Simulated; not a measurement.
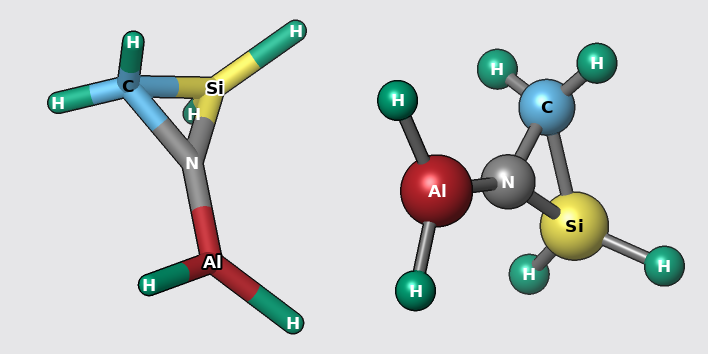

The same structure drawn twice, from different directions.

The computed structure is the end point of a PBE0-D4/def2-TZVP optimisation.

What is the molecular formula?

Answer. CH₆AlNSi, 10 atoms: 1 carbon, 6 hydrogen, 1 aluminium, 1 nitrogen and 1 silicon.

Give the symmetry (Schoenflies symbol).

Answer. Cs.

Write the SMILES.

Answer. [AlH2][N]1C[SiH2]1

Name functional groups in it.

Answer. Among them: Si–H bond, Si–N bond.

How many sets of symmetry-equivalent atoms are there?

Answer. 8: 1 Al, 1 N, 1 C, 1 Si, 1 H, 1 H, 2 H, 2 H.

More results for the same structure follow; atom numbers are the same in all pictures, views and colours differ.

### Shape

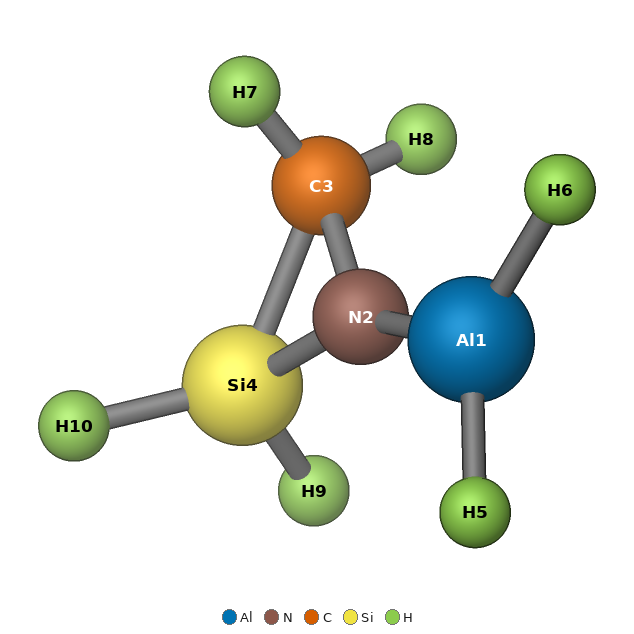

Estimate the angles N2–Al1–H5, N2–Al1–H6, Al1–N2–C3, Al1–N2–Si4, C3–N2–Si4, N2–C3–Si4, N2–C3–H7, Si4–C3–H7, N2–Si4–C3, N2–Si4–H9, C3–Si4–H9.

```csv
angle,degrees
N2–Al1–H5,117.0
N2–Al1–H6,119.1
Al1–N2–C3,137.4
Al1–N2–Si4,153.5
C3–N2–Si4,69.1
N2–C3–Si4,61.1
N2–C3–H7,115.6
Si4–C3–H7,120.8
N2–Si4–C3,49.8
N2–Si4–H9,118.8
C3–Si4–H9,121.4
```

### Vibrations

Harmonic vibrations computed with RKS PBE0-D4/def2-TZVP at a stationary point of the same level.

How many vibrational modes are there, and where do they lie?

Answer. 24 modes: 102, 135, 222, 474, 500, 540, 600, 641, 668, 746, 772, 807, 825, 975, 1078, 1105, 1195, 1463, 1927, 1935, 2244, 2256, 3085, 3157 cm⁻¹.

### Charges

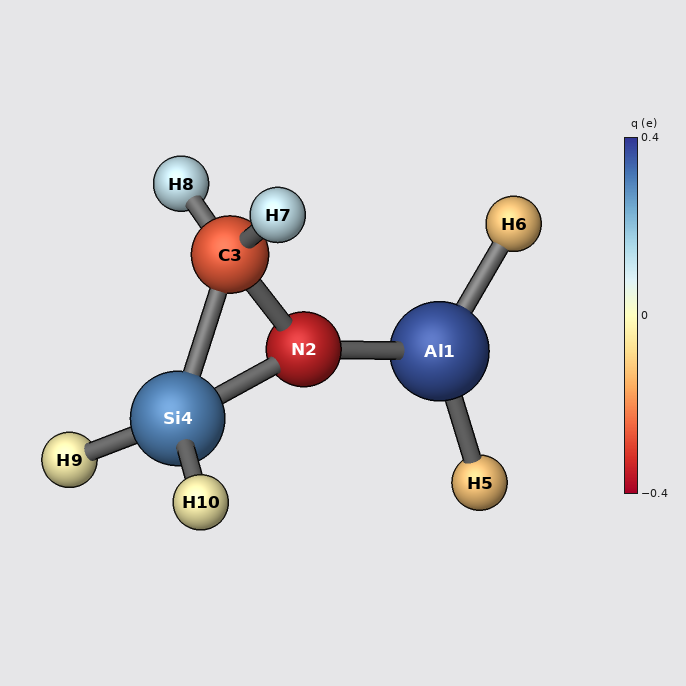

Atoms are coloured by their Mulliken charges. Properties computed with RKS ωB97M-V/def2-TZVPP.

List the Mulliken charges.

```tsv
atom	value (e)
Al1	0.36
N2	−0.34
C3	−0.26
Si4	0.29
H5	−0.12
H6	−0.12
H7	0.12
H8	0.12
H9	−0.03
H10	−0.03
```

### Electronic properties

Properties computed with RKS r2SCAN-D4/def2-TZVPP.

What is the dispersion correction?

Answer. −4.9 kJ/mol.

Give the dipole moment at this level.

Answer. 1.09 D.

What is the HOMO energy (Kohn–Sham orbital)?

Answer. −6.23 eV.

What is the LUMO energy (Kohn–Sham orbital)?

Answer. −1.31 eV.

Mulliken values depend strongly on the basis set and can even reverse the polarity of a bond.

Wall times with 10 atoms in the input: r2SCAN-D4/def2-TZVPP single point, 4.3 s; wB97M-V/def2-TZVPP single point, 8 s; PBE0-D4/def2-TZVP relaxation, 28 s; PBE0-D4/def2-TZVP vibrational analysis, 2 min. They ran on 2 threads of Intel Xeon 6975P-C. Launch command: `dft run in.yaml --threads 2 --pin off --events-out ev --progress --plain --max-ram 4352MiB`. The times give a sense of scale, and aren't a controlled comparison. The hosts were shared with other jobs. The program was a development build.
